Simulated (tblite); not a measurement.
# Geometry relaxation, with input and output: C$_{5}$H$_{6}$ClNSi

The run: geometry relaxation of C$_{5}$H$_{6}$ClNSi. Method and program: GFN2-xTB geometry optimisation, gas phase (tblite 0.8.0).

It belongs to a series of runs on one base structure; here: ring closed by a new C-C bond.

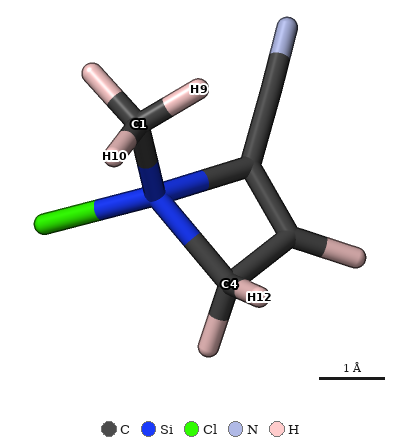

Fig. 1: The structure as given in the input (stick view, seen at a tilt; atoms are numbered from 1 in the order of the input).

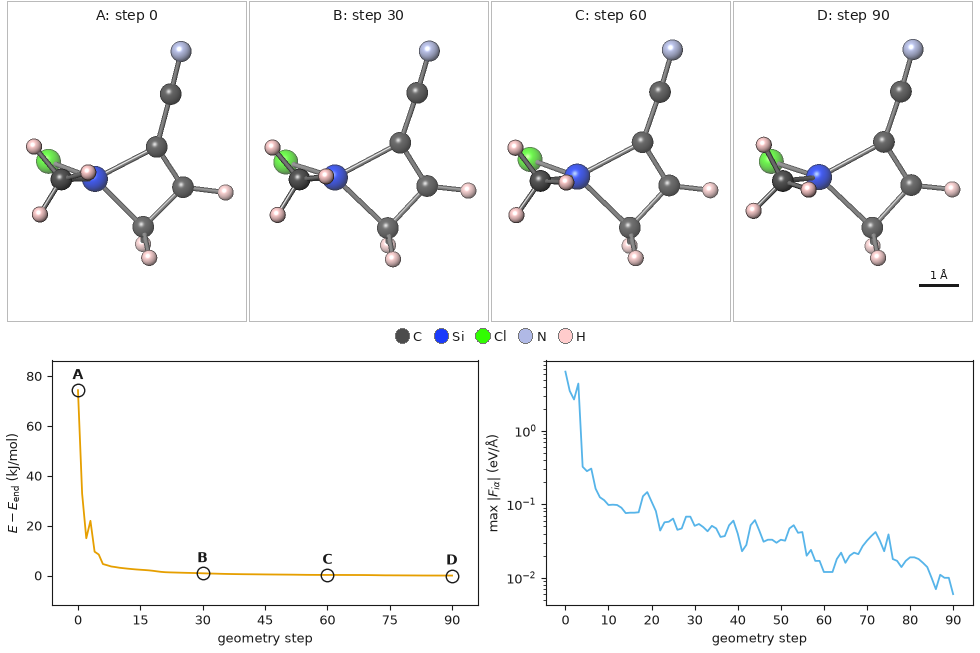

Fig. 2: Frames of the relaxation (ball-and-stick view, seen at a tilt) above the curves, on which the letters mark them (steps are counted from 0).

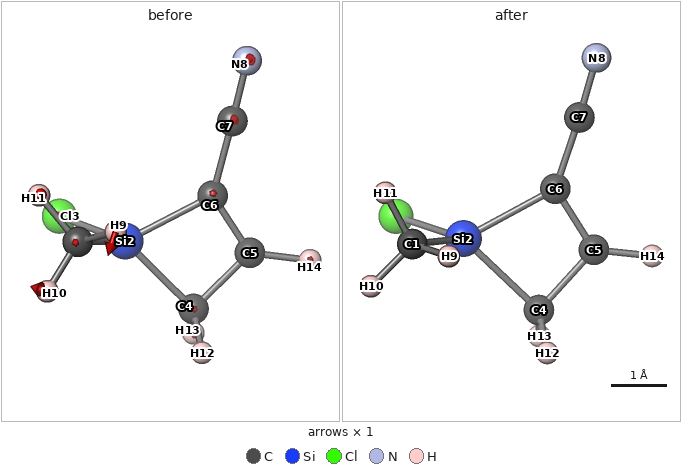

Fig. 3: Before (left) and after (right) the relaxation, at one scale (ball-and-stick view, seen at a tilt). The red arrows give the displacements, at true length. After 90 geometry steps the energy has fallen by 74.4 kJ/mol. Largest force component: 6.4 eV/Å at the start, 0.006 eV/Å at the end. The largest move after the best rigid fit is that of H9, 0.47 Å. By element the largest moves are H 0.47 Å, N 0.26 Å, C 0.19 Å, Cl 0.16 Å, Si 0.07 Å. Among the contacts that change: Si2–C4 1.800 → 1.937 Å, Si2–C6 1.809 → 1.917 Å, Si2–Cl3 2.096 → 2.020 Å, C5–C6 1.280 → 1.345 Å. Among the angles that change: C1–Si2–C6 112.4° → 117.3°, Si2–C6–C7 131.8° → 136.6°, Si2–C1–H10 115.0° → 110.9°. (Atoms are counted from 1 in the order of the input.)

These pictures come from the run below.

Input:
```
{"job": {"kind": "relax", "xc": "GFN2-xTB", "basis": "xTB"}, "charge": 0, "multiplicity": 1}
C      1.752200     0.993700    -0.302200
Si     0.661700    -0.481400    -0.054900
Cl     1.637900    -2.215900     0.603200
C     -0.669100    -0.804600    -1.223000
C     -1.636800    -0.372100    -0.209300
C     -0.886800    -0.062100     0.780500
C     -1.160400     0.450500     2.104900
N     -1.358000     0.858000     3.174700
H      1.188200     1.958500    -0.227100
H      2.304600     1.005200    -1.238900
H      2.486000     1.030200     0.530100
H     -0.744200    -0.148600    -2.120500
H     -0.827400    -1.891300    -1.522300
H     -2.748700    -0.320500    -0.317300
```

The first line tells a small driver script what to run in tblite; the rest is the geometry in Å.

Launched with:
```bash
OMP_NUM_THREADS=1 python <driver script> task.json out
```

The program's output:
```
step      E/eV     max force
  0    -622.53470    6.760
  1    -622.96473    4.231
  2    -623.15037    2.989
  3    -623.07783    4.760
  4    -623.20618    0.397
  5    -623.21795    0.352
  6    -623.25757    0.307
  7    -623.26249    0.174
  8    -623.26775    0.171
  9    -623.27017    0.170
 10    -623.27304    0.114
 11    -623.27499    0.116
 12    -623.27689    0.111
 13    -623.27851    0.103
 14    -623.28004    0.096
 15    -623.28128    0.099
 16    -623.28241    0.099
 17    -623.28374    0.117
 18    -623.28558    0.152
 19    -623.28792    0.177
 20    -623.29012    0.132
 21    -623.29151    0.082
 22    -623.29221    0.059
 23    -623.29267    0.070
 24    -623.29317    0.070
 25    -623.29368    0.065
 26    -623.29414    0.046
 27    -623.29454    0.051
 28    -623.29495    0.069
 29    -623.29544    0.080
 30    -623.29601    0.071
 31    -623.29658    0.059
 32    -623.29707    0.053
 33    -623.29752    0.057
 34    -623.29800    0.072
 35    -623.29847    0.057
 36    -623.29885    0.051
 37    -623.29914    0.041
 38    -623.29941    0.057
 39    -623.29967    0.064
 40    -623.29988    0.042
 41    -623.30004    0.034
 42    -623.30018    0.032
 43    -623.30036    0.052
 44    -623.30057    0.061
 45    -623.30078    0.044
 46    -623.30094    0.037
 47    -623.30108    0.048
 48    -623.30123    0.047
 49    -623.30139    0.030
 50    -623.30153    0.041
 51    -623.30168    0.035
 52    -623.30185    0.052
 53    -623.30207    0.060
 54    -623.30232    0.050
 55    -623.30252    0.048
 56    -623.30264    0.023
 57    -623.30272    0.027
 58    -623.30278    0.021
 59    -623.30283    0.018
 60    -623.30287    0.014
 61    -623.30289    0.013
 62    -623.30292    0.014
 63    -623.30296    0.020
 64    -623.30302    0.024
 65    -623.30309    0.018
 66    -623.30315    0.021
 67    -623.30320    0.023
 68    -623.30325    0.022
 69    -623.30335    0.027
 70    -623.30352    0.032
 71    -623.30374    0.038
 72    -623.30399    0.043
 73    -623.30427    0.034
 74    -623.30449    0.024
 75    -623.30449    0.043
 76    -623.30462    0.020
 77    -623.30466    0.018
 78    -623.30480    0.016
 79    -623.30487    0.022
 80    -623.30497    0.023
 81    -623.30505    0.023
 82    -623.30517    0.024
 83    -623.30528    0.021
 84    -623.30534    0.016
 85    -623.30537    0.011
 86    -623.30538    0.011
 87    -623.30541    0.012
 88    -623.30543    0.012
 89    -623.30545    0.012
 90    -623.30547    0.008
```

Trajectory as extended XYZ (Å, eV, eV/Å), 15 of the 91 frames kept, from step=0 to step=90:
```
14
Properties=species:S:1:pos:R:3:forces:R:3 step=0 energy=-622.53470
C     1.7522    0.9937   -0.3022    0.7950   1.6070   0.5670
Si    0.6617   -0.4814   -0.0549    4.2290  -1.2680   1.2160
Cl    1.6379   -2.2159    0.6032   -0.3550   0.7750  -0.2820
C    -0.6691   -0.8046   -1.2230   -2.0190  -1.7240  -3.8940
C    -1.6368   -0.3721   -0.2093   -4.0100  -0.5450  -2.1970
C    -0.8868   -0.0621    0.7805    0.1010   2.1270   6.4160
C    -1.1604    0.4505    2.1049   -0.4560   0.0590   0.2110
N    -1.3580    0.8580    3.1747    0.3970  -0.6130  -1.6560
H     1.1882    1.9585   -0.2271    0.3720  -0.8540  -0.1730
H     2.3046    1.0052   -1.2389   -0.0410  -0.0620   0.1190
H     2.4860    1.0302    0.5301   -0.3030  -0.0040  -0.5960
H    -0.7442   -0.1486   -2.1205    0.0850  -0.7470   0.2480
H    -0.8274   -1.8913   -1.5223    0.1060   1.2900  -0.0400
H    -2.7487   -0.3205   -0.3173    1.1000  -0.0400   0.0620
14
Properties=species:S:1:pos:R:3:forces:R:3 step=6 energy=-623.25757
C     1.7975    1.0221   -0.2816    0.0780   0.0110   0.0140
Si    0.7251   -0.5146   -0.0246   -0.1210   0.1800   0.0200
Cl    1.6476   -2.1877    0.5967    0.1390  -0.0360   0.0310
C    -0.7151   -0.8242   -1.2633    0.0320  -0.0510  -0.1060
C    -1.6720   -0.3711   -0.1953    0.0830  -0.0660  -0.1750
C    -0.9102   -0.0634    0.8668    0.0080  -0.1380  -0.2110
C    -1.2200    0.4470    2.1149   -0.0140   0.0040   0.3070
N    -1.3502    0.8642    3.1793   -0.0860   0.0380  -0.0080
H     1.1938    1.9280   -0.2408    0.0800  -0.1150   0.0030
H     2.3197    1.0122   -1.2344    0.0410  -0.0270   0.0800
H     2.5305    1.0668    0.5191    0.0710   0.1250  -0.0910
H    -0.7524   -0.2084   -2.1626   -0.0580  -0.0070   0.0530
H    -0.8568   -1.8574   -1.5813   -0.1260   0.0300   0.0330
H    -2.7382   -0.3140   -0.3150   -0.1270   0.0530   0.0490
14
Properties=species:S:1:pos:R:3:forces:R:3 step=13 energy=-623.27851
C     1.8227    1.0178   -0.2757    0.0070   0.0130  -0.0080
Si    0.7202   -0.5055   -0.0173   -0.0110   0.0600  -0.0640
Cl    1.6872   -2.1642    0.5962    0.0690   0.0000   0.0070
C    -0.7244   -0.8262   -1.2710   -0.0260   0.0250   0.0350
C    -1.6822   -0.3744   -0.2028    0.0290   0.0010   0.0190
C    -0.9248   -0.0871    0.8695    0.0780  -0.0520  -0.0330
C    -1.2293    0.4179    2.1279   -0.0900   0.0440   0.0220
N    -1.3820    0.8707    3.1743   -0.0350  -0.0380   0.0020
H     1.2124    1.9168   -0.2450    0.0510   0.0020  -0.0490
H     2.3445    0.9954   -1.2280   -0.0220  -0.0340   0.0150
H     2.5716    1.1059    0.5066   -0.0310  -0.0570  -0.0010
H    -0.7693   -0.2063   -2.1680   -0.0130  -0.0550   0.0510
H    -0.8954   -1.8597   -1.5796    0.0170   0.0890   0.0110
H    -2.7520   -0.3018   -0.3092   -0.0220   0.0050  -0.0070
14
Properties=species:S:1:pos:R:3:forces:R:3 step=19 energy=-623.28792
C     1.8371    1.0156   -0.2841   -0.0130  -0.0210  -0.0310
Si    0.7229   -0.4933   -0.0274   -0.0640  -0.0750   0.1470
Cl    1.7500   -2.1255    0.5885   -0.0300   0.0660  -0.0460
C    -0.7312   -0.8153   -1.2621   -0.0750  -0.0180  -0.0440
C    -1.6861   -0.3730   -0.1934    0.0060   0.0310   0.0580
C    -0.9234   -0.1045    0.8797    0.0140   0.0930   0.0420
C    -1.2593    0.4042    2.1313    0.0150  -0.0230   0.0460
N    -1.4439    0.8522    3.1745   -0.0390  -0.0290  -0.0240
H     1.2542    1.9299   -0.2786   -0.0110   0.0400  -0.0110
H     2.3614    0.9595   -1.2305    0.0740   0.0000  -0.0570
H     2.5780    1.0877    0.5050    0.0120  -0.0100   0.0150
H    -0.7937   -0.2036   -2.1586    0.0230   0.0460  -0.0650
H    -0.9101   -1.8440   -1.5660    0.0470  -0.0870  -0.0410
H    -2.7567   -0.2905   -0.3005    0.0410  -0.0140   0.0110
14
Properties=species:S:1:pos:R:3:forces:R:3 step=26 energy=-623.29414
C     1.8462    1.0086   -0.3005    0.0260   0.0190  -0.0020
Si    0.7140   -0.4829   -0.0218    0.0330  -0.0220   0.0110
Cl    1.7837   -2.0909    0.5719   -0.0350  -0.0130  -0.0050
C    -0.7410   -0.8116   -1.2572    0.0450   0.0090  -0.0020
C    -1.6881   -0.3667   -0.1811   -0.0100  -0.0220  -0.0100
C    -0.9235   -0.0920    0.8904   -0.0380   0.0050   0.0060
C    -1.2779    0.3945    2.1464   -0.0070   0.0240  -0.0140
N    -1.5052    0.8284    3.1867   -0.0080  -0.0360   0.0070
H     1.2857    1.9370   -0.3098   -0.0180   0.0160  -0.0340
H     2.3885    0.9309   -1.2368    0.0080  -0.0100  -0.0290
H     2.5782    1.0734    0.4977    0.0280   0.0120   0.0240
H    -0.8001   -0.1991   -2.1556   -0.0050   0.0220  -0.0020
H    -0.9031   -1.8437   -1.5673   -0.0140   0.0050   0.0290
H    -2.7581   -0.2864   -0.2850   -0.0050  -0.0080   0.0200
14
Properties=species:S:1:pos:R:3:forces:R:3 step=32 energy=-623.29707
C     1.8638    1.0104   -0.3116   -0.0260  -0.0120   0.0000
Si    0.7160   -0.4690   -0.0141    0.0070   0.0070  -0.0260
Cl    1.7716   -2.0918    0.5611   -0.0220  -0.0180   0.0220
C    -0.7383   -0.8050   -1.2502    0.0170   0.0100   0.0100
C    -1.6912   -0.3674   -0.1757    0.0180   0.0300  -0.0060
C    -0.9277   -0.0760    0.8920    0.0030   0.0070   0.0070
C    -1.2960    0.3977    2.1488    0.0010  -0.0450   0.0280
N    -1.5424    0.7910    3.2007   -0.0030   0.0130  -0.0020
H     1.2981    1.9366   -0.3466    0.0490   0.0050  -0.0160
H     2.4098    0.9109   -1.2458   -0.0150  -0.0060   0.0360
H     2.5914    1.0877    0.4921   -0.0250   0.0260  -0.0370
H    -0.7953   -0.1902   -2.1478   -0.0260  -0.0110   0.0080
H    -0.8970   -1.8389   -1.5563   -0.0010   0.0190  -0.0050
H    -2.7635   -0.2965   -0.2688    0.0230  -0.0250  -0.0200
14
Properties=species:S:1:pos:R:3:forces:R:3 step=39 energy=-623.29967
C     1.8742    1.0136   -0.3240    0.0040  -0.0020  -0.0040
Si    0.7190   -0.4568   -0.0096   -0.0180   0.0600   0.0110
Cl    1.7466   -2.0975    0.5645    0.0010  -0.0040   0.0250
C    -0.7327   -0.7919   -1.2447   -0.0290   0.0060  -0.0040
C    -1.6866   -0.3611   -0.1696    0.0020  -0.0150   0.0080
C    -0.9266   -0.0662    0.8998    0.0160  -0.0320   0.0000
C    -1.3094    0.3820    2.1623    0.0020  -0.0020  -0.0110
N    -1.5789    0.7603    3.2140    0.0120  -0.0040   0.0010
H     1.3231    1.9468   -0.3910    0.0030  -0.0250  -0.0160
H     2.4281    0.8823   -1.2492    0.0000   0.0010   0.0120
H     2.5971    1.1117    0.4810   -0.0180  -0.0060  -0.0070
H    -0.8028   -0.1818   -2.1437    0.0080   0.0110  -0.0070
H    -0.8922   -1.8266   -1.5470    0.0140  -0.0020  -0.0120
H    -2.7597   -0.3152   -0.2651    0.0040   0.0140   0.0030
14
Properties=species:S:1:pos:R:3:forces:R:3 step=45 energy=-623.30078
C     1.8818    1.0140   -0.3344    0.0020   0.0030  -0.0020
Si    0.7166   -0.4420   -0.0068    0.0020  -0.0440   0.0020
Cl    1.7313   -2.0881    0.5790    0.0130   0.0010   0.0180
C    -0.7329   -0.7820   -1.2436   -0.0020  -0.0030  -0.0050
C    -1.6871   -0.3648   -0.1641   -0.0090   0.0090  -0.0090
C    -0.9276   -0.0739    0.9069   -0.0030   0.0200  -0.0110
C    -1.3156    0.3681    2.1696   -0.0050  -0.0130  -0.0120
N    -1.5954    0.7409    3.2203    0.0130   0.0070   0.0260
H     1.3374    1.9473   -0.4273   -0.0180   0.0190  -0.0080
H     2.4444    0.8621   -1.2498    0.0190  -0.0110  -0.0160
H     2.5952    1.1224    0.4761    0.0040   0.0060   0.0190
H    -0.8072   -0.1703   -2.1415   -0.0040   0.0110   0.0090
H    -0.8819   -1.8176   -1.5487    0.0050   0.0040  -0.0130
H    -2.7596   -0.3166   -0.2578   -0.0170  -0.0080   0.0010
14
Properties=species:S:1:pos:R:3:forces:R:3 step=51 energy=-623.30168
C     1.8818    1.0135   -0.3389   -0.0080  -0.0120   0.0020
Si    0.7159   -0.4438   -0.0058   -0.0030  -0.0110   0.0050
Cl    1.7235   -2.0880    0.6047   -0.0040   0.0320  -0.0090
C    -0.7339   -0.7778   -1.2464    0.0160   0.0030   0.0030
C    -1.6906   -0.3664   -0.1659    0.0040  -0.0090   0.0050
C    -0.9312   -0.0754    0.9051   -0.0090   0.0010   0.0020
C    -1.3157    0.3602    2.1714    0.0190   0.0280   0.0090
N    -1.5791    0.7354    3.2260    0.0040  -0.0200  -0.0140
H     1.3342    1.9447   -0.4462    0.0040  -0.0150  -0.0050
H     2.4546    0.8540   -1.2479   -0.0030  -0.0070   0.0140
H     2.5869    1.1318    0.4784   -0.0090   0.0080  -0.0010
H    -0.8087   -0.1576   -2.1385    0.0070   0.0030   0.0020
H    -0.8742   -1.8115   -1.5617   -0.0270   0.0130  -0.0010
H    -2.7641   -0.3196   -0.2565    0.0090  -0.0130  -0.0130
14
Properties=species:S:1:pos:R:3:forces:R:3 step=58 energy=-623.30278
C     1.8840    1.0082   -0.3466    0.0010   0.0110  -0.0040
Si    0.7124   -0.4404   -0.0013    0.0070   0.0170  -0.0100
Cl    1.7207   -2.0714    0.6329    0.0070  -0.0120  -0.0070
C    -0.7340   -0.7688   -1.2469   -0.0010  -0.0020   0.0000
C    -1.6933   -0.3689   -0.1648   -0.0010   0.0060   0.0030
C    -0.9357   -0.0714    0.9056   -0.0050   0.0020   0.0050
C    -1.3143    0.3561    2.1761   -0.0080  -0.0060   0.0130
N    -1.5732    0.7109    3.2388    0.0070   0.0020  -0.0160
H     1.3385    1.9356   -0.4893    0.0000  -0.0060  -0.0070
H     2.4747    0.8256   -1.2398   -0.0050  -0.0070   0.0140
H     2.5734    1.1505    0.4802   -0.0100  -0.0010   0.0040
H    -0.8074   -0.1353   -2.1299    0.0110   0.0030  -0.0020
H    -0.8796   -1.7962   -1.5783   -0.0050  -0.0090   0.0000
H    -2.7669   -0.3350   -0.2589    0.0010   0.0020   0.0060
14
Properties=species:S:1:pos:R:3:forces:R:3 step=64 energy=-623.30302
C     1.8861    1.0084   -0.3511   -0.0050  -0.0110   0.0090
Si    0.7116   -0.4359   -0.0001   -0.0100  -0.0020   0.0060
Cl    1.7214   -2.0662    0.6349    0.0040  -0.0090  -0.0070
C    -0.7343   -0.7644   -1.2459   -0.0060   0.0000  -0.0010
C    -1.6945   -0.3679   -0.1629    0.0030   0.0030  -0.0040
C    -0.9376   -0.0703    0.9077    0.0100  -0.0100  -0.0030
C    -1.3185    0.3494    2.1799    0.0080   0.0010  -0.0160
N    -1.5779    0.7004    3.2434   -0.0050   0.0090   0.0220
H     1.3445    1.9337   -0.5156   -0.0080   0.0080  -0.0070
H     2.4867    0.8082   -1.2330    0.0120   0.0010  -0.0080
H     2.5653    1.1610    0.4818   -0.0020   0.0080   0.0110
H    -0.8025   -0.1270   -2.1267   -0.0080  -0.0050   0.0010
H    -0.8825   -1.7906   -1.5807    0.0070   0.0020   0.0010
H    -2.7684   -0.3391   -0.2539   -0.0010   0.0050  -0.0050
14
Properties=species:S:1:pos:R:3:forces:R:3 step=71 energy=-623.30374
C     1.8765    1.0076   -0.3428    0.0050   0.0170  -0.0100
Si    0.7112   -0.4471   -0.0008    0.0190  -0.0080  -0.0060
Cl    1.7324   -2.0814    0.6086   -0.0100   0.0110  -0.0030
C    -0.7357   -0.7677   -1.2466    0.0070   0.0040  -0.0010
C    -1.6942   -0.3632   -0.1647    0.0020  -0.0370   0.0100
C    -0.9358   -0.0802    0.9091    0.0100   0.0280  -0.0040
C    -1.3063    0.3537    2.1799   -0.0130  -0.0160  -0.0080
N    -1.5559    0.7179    3.2414    0.0020   0.0020   0.0010
H     1.3269    1.9244   -0.5347    0.0070  -0.0270   0.0120
H     2.4999    0.8047   -1.2096    0.0030   0.0010   0.0370
H     2.5326    1.1811    0.5059   -0.0180   0.0010  -0.0310
H    -0.7980   -0.1305   -2.1276   -0.0140   0.0020  -0.0070
H    -0.8865   -1.7933   -1.5822   -0.0090   0.0060   0.0090
H    -2.7678   -0.3263   -0.2582    0.0090   0.0160   0.0010
14
Properties=species:S:1:pos:R:3:forces:R:3 step=77 energy=-623.30466
C     1.8751    1.0050   -0.3476   -0.0020  -0.0030   0.0010
Si    0.7117   -0.4482    0.0011    0.0010  -0.0030  -0.0120
Cl    1.7337   -2.0869    0.5931   -0.0040   0.0010   0.0090
C    -0.7368   -0.7581   -1.2447   -0.0040  -0.0030  -0.0060
C    -1.6941   -0.3636   -0.1587    0.0050   0.0130  -0.0030
C    -0.9344   -0.0838    0.9151    0.0060  -0.0030  -0.0020
C    -1.3040    0.3412    2.1891    0.0050   0.0090  -0.0010
N    -1.5479    0.7039    3.2527   -0.0050  -0.0110  -0.0080
H     1.3247    1.8990   -0.6205   -0.0080   0.0100   0.0010
H     2.5515    0.7650   -1.1623    0.0140   0.0020  -0.0010
H     2.4780    1.2367    0.5248    0.0010   0.0000   0.0100
H    -0.8027   -0.1128   -2.1197   -0.0060  -0.0040  -0.0070
H    -0.8886   -1.7803   -1.5887   -0.0080  -0.0070   0.0000
H    -2.7670   -0.3177   -0.2557    0.0050  -0.0020   0.0170
14
Properties=species:S:1:pos:R:3:forces:R:3 step=84 energy=-623.30534
C     1.8736    1.0057   -0.3454    0.0010  -0.0020   0.0050
Si    0.7160   -0.4550   -0.0105   -0.0120   0.0090  -0.0050
Cl    1.7357   -2.0934    0.5838    0.0010  -0.0050   0.0020
C    -0.7418   -0.7596   -1.2487   -0.0100  -0.0040   0.0000
C    -1.6896   -0.3580   -0.1567    0.0000   0.0050  -0.0030
C    -0.9219   -0.0822    0.9122   -0.0030  -0.0090   0.0010
C    -1.2922    0.3413    2.1863    0.0020   0.0030  -0.0020
N    -1.5462    0.6990    3.2490    0.0020   0.0010   0.0140
H     1.3189    1.8878   -0.6481    0.0090   0.0040  -0.0060
H     2.5809    0.7626   -1.1325    0.0060   0.0110  -0.0020
H     2.4432    1.2584    0.5438   -0.0020  -0.0030   0.0000
H    -0.8124   -0.1181   -2.1265    0.0040  -0.0020   0.0030
H    -0.9017   -1.7825   -1.5875   -0.0020  -0.0050   0.0030
H    -2.7632   -0.3065   -0.2412    0.0020  -0.0030  -0.0090
14
Properties=species:S:1:pos:R:3:forces:R:3 step=90 energy=-623.30547
C     1.8736    1.0058   -0.3467    0.0010   0.0000   0.0000
Si    0.7151   -0.4553   -0.0129    0.0010   0.0050   0.0050
Cl    1.7337   -2.0946    0.5833   -0.0010   0.0030  -0.0030
C    -0.7441   -0.7588   -1.2493    0.0030   0.0000   0.0030
C    -1.6903   -0.3568   -0.1562   -0.0020  -0.0010   0.0000
C    -0.9219   -0.0840    0.9131   -0.0010   0.0050  -0.0030
C    -1.2894    0.3389    2.1886    0.0010  -0.0030  -0.0020
N    -1.5400    0.6942    3.2530    0.0050  -0.0020  -0.0030
H     1.3223    1.8824   -0.6706   -0.0020   0.0050   0.0020
H     2.5964    0.7586   -1.1183    0.0030  -0.0050   0.0010
H     2.4260    1.2714    0.5496   -0.0010  -0.0020   0.0020
H    -0.8125   -0.1155   -2.1257   -0.0050  -0.0060  -0.0020
H    -0.9059   -1.7813   -1.5887    0.0010   0.0010   0.0010
H    -2.7637   -0.3056   -0.2415   -0.0030   0.0010  -0.0020
```

Summary:

```tsv
quantity	value
outcome	converged
total energy	−623.3055 eV
hardware	1 CPU thread, shared host
wall time	1.2 s
peak memory	0.18 GiB
```

Hardware: one thread of Arm Neoverse N1. The machine was shared with other jobs.
